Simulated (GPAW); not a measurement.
# Work function of Mg/Pt(110) at several levels, part 2 of 2

How far do functional and basis move the work function of Mg/Pt(110)?

GPAW 26.7.0; GPAW, PAW setups; slab in vacuum, relaxation (the session's first sound run).

So far, upper work function (eV): step 2 (relaxing the atoms, PBE, GPAW) 3.83; step 3 (the slab's potential, PBE, GPAW) 3.83; step 4 (self-consistent run: xc = "LDA") 3.95.

### Step 5. Self-consistent run: xc = "vdW-DF2"

The same geometry under vdW-DF2, to see how far the functional moves the levels against the vacuum (the van der Waals functionals take revPBE setups).

File run.py:

```python
import json
import numpy as np
from ase import Atoms
from gpaw import GPAW, PW

slab = Atoms(
    ['Pt', 'Pt', 'Pt', 'Pt', 'Pt', 'Mg'],
    positions=[
        [0.00000, 0.00000, 8.00000],
        [1.96000, 1.38593, 9.38593],
        [0.00000, 0.00000, 10.77186],
        [1.96000, 1.38593, 12.27809],
        [0.00000, -0.00000, 13.60398],
        [0.00000, 1.38593, 15.79005]],
    cell=[[3.92, 0.0, 0.0], [0.0, 2.77186, 0.0], [0.0, 0.0, 24.10078]],
    pbc=[True, True, False])

slab.calc = GPAW(mode=PW(400), xc='vdW-DF2', kpts={'size': (8, 11, 1), 'gamma': True},
                 occupations={'name': 'fermi-dirac', 'width': 0.1}, nbands='200%',
                 convergence={'density': 1e-05}, maxiter=200,
                 poissonsolver={'dipolelayer': 'xy'},
                 symmetry={'tolerance': 1e-3}, txt='slab.txt')
result = {}
energy = slab.get_potential_energy()
fermi = slab.calc.get_fermi_level()
v = slab.calc.get_electrostatic_potential().mean((0, 1)) - fermi
n = slab.calc.get_pseudo_density().mean((0, 1))
L = slab.cell[2, 2]
z = np.arange(len(v)) * L / len(v)
low, high = slab.positions[:, 2].min(), slab.positions[:, 2].max()
below, above = np.interp([low - 5.8, high + 5.8], z, v)
slopes = [np.interp(x, z, np.gradient(v, z)) for x in (low - 5.8, high + 5.8)]
eps = np.array([[slab.calc.get_eigenvalues(k, s) for k in range(len(slab.calc.get_ibz_k_points()))]
                for s in range(slab.calc.get_number_of_spins())]) - fermi
top, bottom = eps[eps < 0].max(), eps[eps > 0].min()
dipole = slab.get_dipole_moment()[2]
print(f'energy {energy:.4f} eV, Fermi level {fermi:.4f} eV, dipole {dipole:.5f} e A')
print(f'potential 5.8 A off the faces, from the Fermi level: lower {below:.4f} eV, upper {above:.4f} eV')
print(f'slope of the potential there: lower {slopes[0]:.5f}, upper {slopes[1]:.5f} eV/A')
print(f'nearest levels on the mesh: {top:.4f} and {bottom:.4f} eV')
print('magnetic moment', round(slab.get_magnetic_moment(), 3))
result.update(energy=energy, fermi=fermi, dipole=dipole, below=below, above=above, slopes=slopes, edges=[top, bottom],
              z=z.tolist(), v=v.tolist(), n=n.tolist(), positions=slab.positions.tolist(),
              forces=slab.get_forces(apply_constraint=False).tolist(), moments=slab.get_magnetic_moments().tolist())
json.dump(result, open('result.json', 'w'))
```

The run is started by

```bash
> OMP_NUM_THREADS=1 OPENBLAS_NUM_THREADS=1 python run.py
```

The program printed:

```text
energy -840.5996 eV, Fermi level 0.8211 eV, dipole 0.10128 e A
potential 5.8 A off the faces, from the Fermi level: lower 5.6771 eV, upper 3.9914 eV
slope of the potential there: lower -0.00005, upper 0.00058 eV/A
nearest levels on the mesh: -0.0042 and 0.0158 eV
magnetic moment 0.0
```

Run time: 8.7 min. Hardware: 1 thread of Arm Neoverse V1, shared host; peak memory 0.59 GiB.

Numbers from this step:

| Property | Result |
| --- | --- |
| dipole along the normal | 0.1013 e·Å |
| levels nearest the Fermi level on the mesh | -0.004206, 0.01576 eV from the Fermi level |
| upper work function | 3.991 eV |
| lower work function | 5.677 eV |

The upper face's work function is 3.991 eV, against 3.827 eV in the first plane-wave PBE run at this geometry.

### Step 6. Self-consistent run: xc = "RPBE"

The same geometry under RPBE, to see how far the functional moves the levels against the vacuum.

Changes to run.py since step 5:

```diff
@@ -17,3 +17,3 @@
 
-slab.calc = GPAW(mode=PW(400), xc='vdW-DF2', kpts={'size': (8, 11, 1), 'gamma': True},
+slab.calc = GPAW(mode=PW(400), xc='RPBE', kpts={'size': (8, 11, 1), 'gamma': True},
                  occupations={'name': 'fermi-dirac', 'width': 0.1}, nbands='200%',
```

The program printed:

```text
energy -28.5985 eV, Fermi level 0.9874 eV, dipole 0.08317 e A
potential 5.8 A off the faces, from the Fermi level: lower 5.1530 eV, upper 3.7689 eV
slope of the potential there: lower -0.00003, upper 0.00040 eV/A
nearest levels on the mesh: -0.0003 and 0.0059 eV
magnetic moment 0.0
```

Wall time 8.4 min (1 thread); peak memory 0.43 GiB.

Numbers from this step:

- dipole along the normal: 0.08317 e·Å
- levels nearest the Fermi level on the mesh: -3.43e-4, 0.005903 eV from the Fermi level
- upper work function: 3.769 eV
- lower work function: 5.153 eV

The upper face's work function is 3.769 eV, against 3.827 eV in the first plane-wave PBE run at this geometry.

### Step 7. OptPBE vdW: xc = "optPBE-vdW"

The same geometry under optPBE-vdW, to see how far the functional moves the levels against the vacuum (the van der Waals functionals take revPBE setups).

Changes to run.py since step 6:

```diff
@@ -17,3 +17,3 @@
 
-slab.calc = GPAW(mode=PW(400), xc='RPBE', kpts={'size': (8, 11, 1), 'gamma': True},
+slab.calc = GPAW(mode=PW(400), xc='optPBE-vdW', kpts={'size': (8, 11, 1), 'gamma': True},
                  occupations={'name': 'fermi-dirac', 'width': 0.1}, nbands='200%',
```

The program printed:

```text
energy -118.3193 eV, Fermi level 0.7959 eV, dipole 0.09431 e A
potential 5.8 A off the faces, from the Fermi level: lower 5.5032 eV, upper 3.9335 eV
slope of the potential there: lower -0.00005, upper 0.00061 eV/A
nearest levels on the mesh: -0.0010 and 0.0021 eV
magnetic moment 0.0
```

Elapsed: 8.4 min, on 1 thread; peak memory 0.59 GiB.

Numbers from this step:

| Item | Value |
| --- | --- |
| dipole along the normal | 0.09431 e·Å |
| levels nearest the Fermi level on the mesh | -0.001003, 0.002149 eV from the Fermi level |
| upper work function | 3.933 eV |
| lower work function | 5.503 eV |

The electrostatic potential energy of an electron (without an applied field's), less the Fermi level, planar mean oscillates, so the rows of the table below give means over windows of 2 Å about each position, cut where the curve ends. Its maxima inside the range that stand out by 2 % of the span (Å: eV): 1.5: 5.50, 8.7: -7.74, 10.1: -8.26, 11.5: -6.15, 12.9: -9.10, 14.7: 1.36. Its minima: 8.1: -14.7, 9.4: -15.8, 10.8: -15.7, 12.3: -15.8, 13.6: -15.1, 15.8: -7.58.

The electrostatic potential energy of an electron (without an applied field's), less the Fermi level, planar mean by z; means over each step:

| z (Å) | electrostatic potential energy of an electron (without an applied field's), less the Fermi level, planar mean (eV) |
| --- | --- |
| 0 | 5.36 |
| 2 | 5.50 |
| 4 | 5.50 |
| 6 | 4.95 |
| 8 | -8.24 |
| 10 | -12.7 |
| 12 | -10.9 |
| 14 | -6.75 |
| 16 | -3.14 |
| 18 | 3.34 |
| 20 | 3.92 |
| 22 | 3.93 |

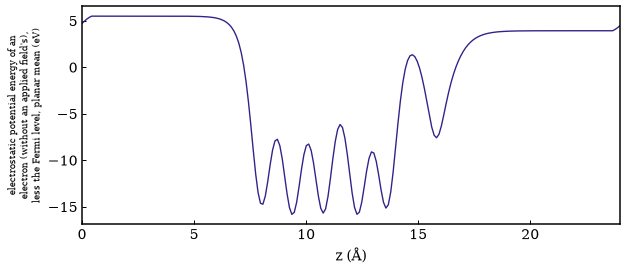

Electrostatic potential energy of an electron (without an applied field's), less the Fermi level, planar mean, plotted against z.

The upper face's work function is 3.933 eV, against 3.827 eV in the first plane-wave PBE run at this geometry.

### Step 8. Self-consistent run: xc = "revPBE"

The same geometry under revPBE, to see how far the functional moves the levels against the vacuum.

Changes to run.py since step 7:

```diff
@@ -17,3 +17,3 @@
 
-slab.calc = GPAW(mode=PW(400), xc='optPBE-vdW', kpts={'size': (8, 11, 1), 'gamma': True},
+slab.calc = GPAW(mode=PW(400), xc='revPBE', kpts={'size': (8, 11, 1), 'gamma': True},
                  occupations={'name': 'fermi-dirac', 'width': 0.1}, nbands='200%',
```

The program printed:

```text
energy -29.1816 eV, Fermi level 0.9717 eV, dipole 0.08409 e A
potential 5.8 A off the faces, from the Fermi level: lower 5.1690 eV, upper 3.7695 eV
slope of the potential there: lower -0.00003, upper 0.00039 eV/A
nearest levels on the mesh: -0.0004 and 0.0069 eV
magnetic moment 0.0
```

The job ended after 8.4 min (1 thread; peak memory 0.43 GiB).

Numbers from this step:

| Item | Value |
| --- | --- |
| dipole along the normal | 0.08409 e·Å |
| levels nearest the Fermi level on the mesh | -3.54e-4, 0.006885 eV from the Fermi level |
| upper work function | 3.770 eV |
| lower work function | 5.169 eV |

The upper face's work function is 3.770 eV, against 3.827 eV in the first plane-wave PBE run at this geometry.

### Step 9. Real-space grid: mode = "fd"

A real-space grid is a second complete basis, so it checks the plane-wave result.

Changes to run.py since step 8:

```diff
@@ -3,3 +3,3 @@
 from ase import Atoms
-from gpaw import GPAW, PW
+from gpaw import GPAW
 
@@ -17,3 +17,3 @@
 
-slab.calc = GPAW(mode=PW(400), xc='revPBE', kpts={'size': (8, 11, 1), 'gamma': True},
+slab.calc = GPAW(mode='fd', h=0.18, xc='PBE', kpts={'size': (8, 11, 1), 'gamma': True},
                  occupations={'name': 'fermi-dirac', 'width': 0.1}, nbands='200%',
```

The program printed:

```text
energy -32.1199 eV, Fermi level -4.5704 eV, dipole 0.08920 e A
potential 5.8 A off the faces, from the Fermi level: lower 5.3132 eV, upper 3.8275 eV
slope of the potential there: lower -0.00002, upper 0.00026 eV/A
nearest levels on the mesh: -0.0096 and 0.0001 eV
magnetic moment 0.0
```

Elapsed: 44 min, on 1 thread; peak memory 2.4 GiB.

This step gave:

| Quantity | Value |
| --- | --- |
| dipole along the normal | 0.08920 e·Å |
| levels nearest the Fermi level on the mesh | -0.009566, 9.55e-5 eV from the Fermi level |
| upper work function | 3.828 eV |
| lower work function | 5.313 eV |

The electrostatic potential energy of an electron (without an applied field's), less the Fermi level, planar mean oscillates, so the rows of the table below give means over windows of 2 Å about each position, cut where the curve ends. Its maxima inside the range that stand out by 2 % of the span (Å: eV): 2.0: 5.31, 8.7: -7.73, 10.0: -8.30, 11.5: -6.18, 13.0: -9.09, 14.7: 1.42. Its minima: 8.0: -14.9, 9.4: -15.9, 10.8: -15.7, 12.3: -15.8, 13.6: -15.2, 15.8: -7.56.

Electrostatic potential energy of an electron (without an applied field's), less the Fermi level, planar mean against z; means over each step:

| z (Å) | electrostatic potential energy of an electron (without an applied field's), less the Fermi level, planar mean (eV) |
| --- | --- |
| 0 | 5.28 |
| 2 | 5.31 |
| 4 | 5.31 |
| 6 | 4.80 |
| 8 | -8.29 |
| 10 | -12.7 |
| 12 | -10.9 |
| 14 | -6.76 |
| 16 | -3.14 |
| 18 | 3.28 |
| 20 | 3.82 |
| 22 | 3.83 |
| 24 | 3.83 |

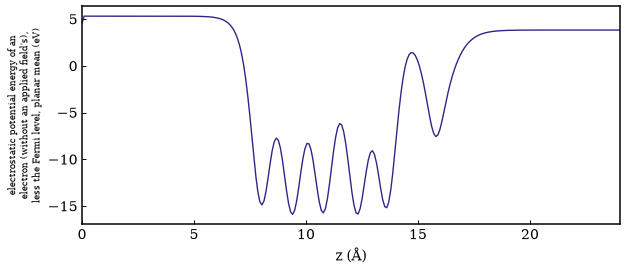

Electrostatic potential energy of an electron (without an applied field's), less the Fermi level, planar mean, plotted against z.

The upper face's work function is 3.828 eV, against 3.827 eV in the first plane-wave PBE run at this geometry.

### Step 10. Atomic orbitals: mode = "lcao"

Atom-centred orbitals end a few angstrom from the surface, which tests how much the density's tail matters.

Changes to run.py since step 9:

```diff
@@ -17,4 +17,4 @@
 
-slab.calc = GPAW(mode='fd', h=0.18, xc='PBE', kpts={'size': (8, 11, 1), 'gamma': True},
-                 occupations={'name': 'fermi-dirac', 'width': 0.1}, nbands='200%',
+slab.calc = GPAW(mode='lcao', basis='dzp', h=0.18, xc='PBE', kpts={'size': (8, 11, 1), 'gamma': True},
+                 occupations={'name': 'fermi-dirac', 'width': 0.1}, nbands='120%',
                  convergence={'density': 1e-05}, maxiter=200,
```

The program printed:

```text
energy -29.0596 eV, Fermi level -4.6015 eV, dipole 0.09228 e A
potential 5.8 A off the faces, from the Fermi level: lower 5.3698 eV, upper 3.8331 eV
slope of the potential there: lower -0.00001, upper -0.00000 eV/A
nearest levels on the mesh: -0.0051 and 0.0089 eV
magnetic moment 0.0
```

Run time: 32 min. Hardware: 1 thread; peak memory 0.53 GiB.

Numbers from this step:

```yaml
dipole_along_the_normal: 0.09228 e·Å
levels_nearest_the_fermi_level_on_the_mesh: -0.005066, 0.008938 eV from the Fermi level
upper_work_function: 3.833 eV
lower_work_function: 5.370 eV
```

The upper face's work function is 3.833 eV, against 3.827 eV in the first plane-wave PBE run at this geometry.

### Step 11. The ladder

Times are for 1 thread of Arm Neoverse V1, shared host. Results by setting:

| no. | run | upper work function (eV) | lower work function (eV) | time | memory (GiB) |
| --- | --- | --- | --- | --- | --- |
| 1 | pw | 3.827 | 5.314 | 8.6 min | 0.43 |
| 2 | LDA | 3.946 | 5.690 | 8.2 min | 0.43 |
| 3 | vdW DF2 | 3.991 | 5.677 | 8.7 min | 0.59 |
| 4 | RPBE | 3.769 | 5.153 | 8.4 min | 0.43 |
| 5 | optPBE vdW | 3.933 | 5.503 | 8.4 min | 0.59 |
| 6 | revPBE | 3.770 | 5.169 | 8.4 min | 0.43 |
| 7 | fd | 3.828 | 5.313 | 44 min | 2.4 |
| 8 | lcao | 3.833 | 5.370 | 32 min | 0.53 |

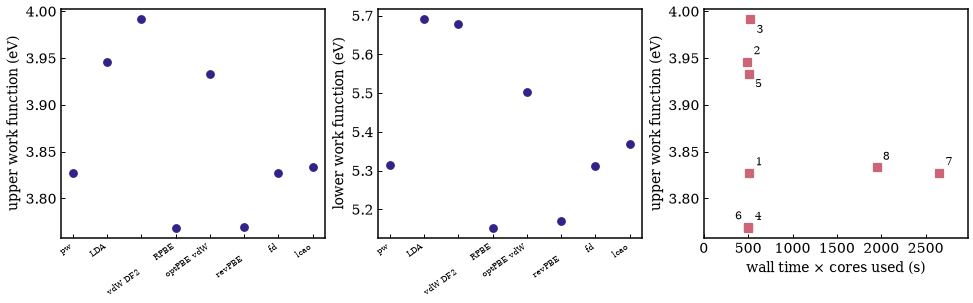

The series as plots; the last panel sets the first result against cost, with the runs numbered as in the table.

### Step 12. Side by side

Results and costs are gathered.

This step: comparison of work functions, dipole and cost (GPAW 26.7.0).

Ladder, by row:

| step | code | work function, upper (eV) | work function, lower (eV) | dipole (e Å) | wall time (s) | peak memory (GiB) | threads |
| --- | --- | --- | --- | --- | --- | --- | --- |
| pw | GPAW | 3.827 | 5.314 | 0.08931 | 513.3 | 0.43 | 1 |
| LDA | GPAW | 3.946 | 5.69 | 0.1048 | 490 | 0.43 | 1 |
| vdW-DF2 | GPAW | 3.991 | 5.677 | 0.1013 | 522.9 | 0.59 | 1 |
| RPBE | GPAW | 3.769 | 5.153 | 0.08317 | 503.4 | 0.43 | 1 |
| optPBE-vdW | GPAW | 3.933 | 5.503 | 0.09431 | 506.9 | 0.59 | 1 |
| revPBE | GPAW | 3.77 | 5.169 | 0.08409 | 501.3 | 0.43 | 1 |
| fd | GPAW | 3.828 | 5.313 | 0.0892 | 2654 | 2.39 | 1 |
| lcao | GPAW | 3.833 | 5.37 | 0.09228 | 1947 | 0.53 | 1 |

### Step 13. What came out

| Property | Result |
| --- | --- |
| work function, upper and lower face | 3.827 and 5.314 eV |
| dipole along the normal | 0.0893 e Å |

With plane waves and PBE the work function is 3.83 eV on the upper face and 5.31 eV on the lower. The two faces differ by 1.5 eV, the step that the slab's dipole makes (e p/(ε0 A) gives 1.5 eV), so the dipole layer is needed. Over the sound runs of the table the upper face's work function spans 3.769 (RPBE) to 3.991 eV (vdW-DF2). The cell of 10.9 Å² holds one Mg, started on one chosen site; other sites and coverages weren't tried. The in-plane lattice was kept as typed, which isn't the functional's own and leaves some strain; spin-orbit coupling and temperature are left out.

[Logs are printed without paths, hosts, clocks, repeated set-up lines and the standing remarks that a program may print on its own settings, such as how far it seeks lower states.]

[Hosts, paths, dates, database ids (printed as entryN), source tags and the programs' standing remarks are cut or masked in the printed files.]
